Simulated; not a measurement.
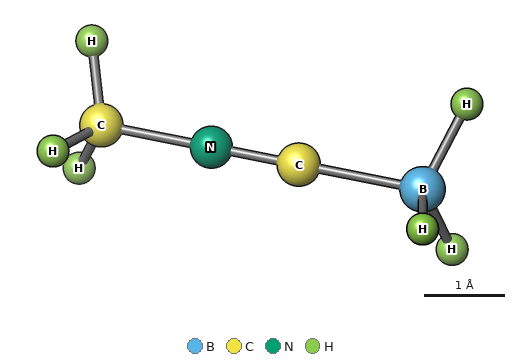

The input geometry (ball-and-stick view, seen at a tilt). Bond lengths as drawn: B–C 1.62 Å, B–H 1.21 Å, C–H 1.08 Å and C–N 1.14 to 1.44 Å.

## Frequency calculation of C2H6BN

C2H6BN, computed with HF/3-21G, RHF.

The geometry was optimised with HF/3-21G. Figures and captions count atoms from 1; the log counts them from 0 in places.

### The program's output
```
Functional definition: HF
  name "HF"
  exchange = exact_x
  correlation = 0
685 factors; integrals over basis functions are off by at most 5.4e-4 eV
mean field evaluation 1: about -4282.8101 eV, gradient 2.0e1 eV
mean field evaluation 2: about -4282.8093 eV, gradient 2.0e1 eV
mean field evaluation 4: about -4284.1470 eV, gradient 2.4e0 eV
mean field evaluation 8: about -4284.1624 eV, gradient 6.4e-3 eV
mean field -4284.16242368 eV, -157.4400651606 hartree, gradient 2.3e-5 eV, S^2 0.000000; 0 other end points of the search recorded, 0 dependent functions left out
the calculation of the forces begins
reference -4284.16242368 eV, -157.4400651606 hartree; 15, 15 occupied and 33, 33 virtual orbitals, 685 factors
these checks for a lower state are left out or cut short: stability, starts, cluster_reference, orbital_swaps, neighbouring_geometries, increment
685 factors; integrals over basis functions are off by at most 5.4e-4 eV
mean field evaluation 16: about -4284.1623 eV, gradient 1.3e-6 eV
mean field -4284.16231742 eV, -157.4400612557 hartree, gradient 1.3e-6 eV, S^2 0.000000; 0 other end points of the search recorded, 0 dependent functions left out
[... from here on the field's lines of each further geometry are left out, up to the last ...]
the calculation of the forces begins
reference -4284.16232821 eV, -157.4400616523 hartree; 15, 15 occupied and 33, 33 virtual orbitals, 685 factors
these checks for a lower state are left out or cut short: stability, starts, cluster_reference, orbital_swaps, neighbouring_geometries, increment
685 factors; integrals over basis functions are off by at most 5.4e-4 eV
mean field -4284.16232718 eV, -157.4400616142 hartree, gradient 1.3e-6 eV, S^2 0.000000; 0 other end points of the search recorded, 0 dependent functions left out
the calculation of the forces begins
reference -4284.16232718 eV, -157.4400616142 hartree; 15, 15 occupied and 33, 33 virtual orbitals, 685 factors
Total energy: -4284.16242368 eV, -157.4400651606 hartree
Atom 0 at    -1.111841     1.223486    -1.340918 Å, force    -0.000081     0.000134    -0.000156 eV/Å
Atom 1 at    -0.265330     0.291545    -0.319834 Å, force    -0.000193    -0.000914     0.000484 eV/Å
Atom 2 at     0.331977    -0.366027     0.400701 Å, force     0.001421     0.000475     0.000596 eV/Å
Atom 3 at     1.084741    -1.193614     1.308211 Å, force    -0.001315     0.000619    -0.001163 eV/Å
Atom 4 at    -1.430091     0.498278    -2.252483 Å, force     0.000020     0.000050     0.000071 eV/Å
Atom 5 at    -2.055520     1.626385    -0.704278 Å, force     0.000052    -0.000011    -0.000087 eV/Å
Atom 6 at    -0.356554     2.103644    -1.677130 Å, force    -0.000108    -0.000046    -0.000021 eV/Å
Atom 7 at     1.131973    -2.195801     0.910394 Å, force     0.000072    -0.000054     0.000098 eV/Å
Atom 8 at     2.080024    -0.788147     1.407625 Å, force     0.000028    -0.000150     0.000120 eV/Å
Atom 9 at     0.590620    -1.199768     2.267730 Å, force     0.000104    -0.000103     0.000059 eV/Å
Dipole moment:     0.807431    -0.888404     0.973724 e Å
Vibrations: 16.35 175.42 175.42 468.00 468.03 556.18 982.64 982.65 995.64 1242.28 1271.25 1271.25 1278.45 1278.46 1605.75 1662.48 1662.50 2547.61 2563.06 2617.90 2617.94 3235.08 3317.08 3317.09 cm⁻¹, zero-point energy 2.250842 eV
```

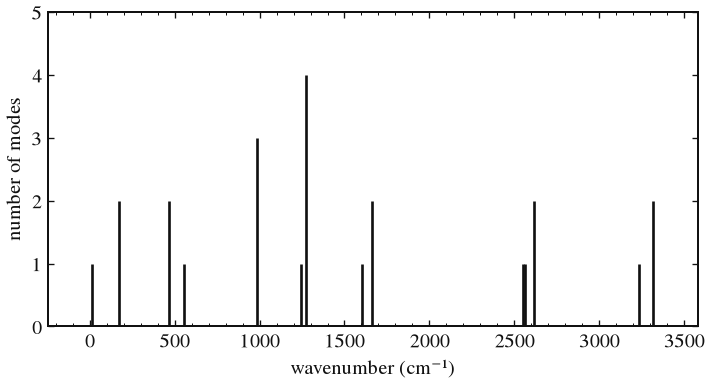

Harmonic vibrational wavenumbers from the force constants; neighbouring modes closer than 15 cm⁻¹ are counted in one stick. 24 modes from 16 to 3317 cm⁻¹, none imaginary.

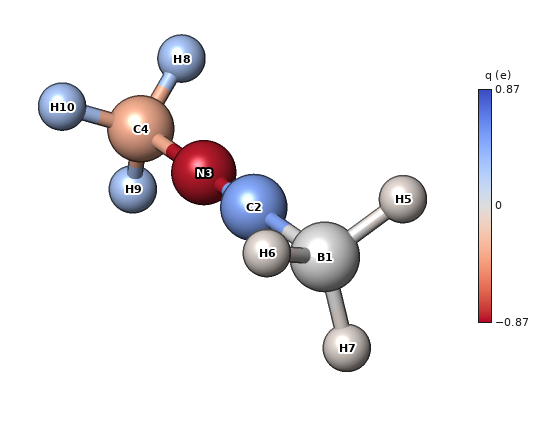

Mulliken charges, as the colour of each atom (ball-and-stick view, seen at a tilt; atoms are numbered from 1 in the order of the input; Mulliken charges depend strongly on the basis). By element: B −0.01, C −0.33 to +0.47, N −0.83 and H −0.04 to +0.27 e.

The run was set up as follows.

### The input
```yaml
crystal:
  periodic: [false, false, false]
  atoms:
    - {symbol: B, position_ang: [-1.111841, 1.223486, -1.340918]}
    - {symbol: C, position_ang: [-0.265330, 0.291545, -0.319834]}
    - {symbol: N, position_ang: [0.331977, -0.366027, 0.400701]}
    - {symbol: C, position_ang: [1.084741, -1.193614, 1.308211]}
    - {symbol: H, position_ang: [-1.430091, 0.498278, -2.252483]}
    - {symbol: H, position_ang: [-2.055520, 1.626385, -0.704278]}
    - {symbol: H, position_ang: [-0.356554, 2.103644, -1.677130]}
    - {symbol: H, position_ang: [1.131973, -2.195801, 0.910394]}
    - {symbol: H, position_ang: [2.080024, -0.788147, 1.407625]}
    - {symbol: H, position_ang: [0.590620, -1.199768, 2.267730]}
basis:
  gaussian:
    orbitals: 3-21G.json
hamiltonian:
  xc: hf
phonons:
  temperatures: {t_min: 298.15, t_max: 298.15, t_step: 1}
```

Command:
```bash
dft run job.yaml --threads 1 --pin off --max-ram 3480MiB --events-out events.jsonl --progress --plain --runs-dir runs
```

### Results in brief

| quantity | value |
| --- | --- |
| outcome | converged |
| total energy | −157.440065 hartree |
| basis functions | 48 |
| largest force | 0.002 eV/Å |
| zero-point energy | 0.082717 hartree |
| dipole moment | 7.42 D |
| wavenumbers, lowest and highest | 16 and 3317 cm⁻¹ |
| hardware | 1 thread of Arm Neoverse V1, 24 GiB of memory available, shared host |
| wall time | 23 s |
| peak memory | 0.092 GiB |
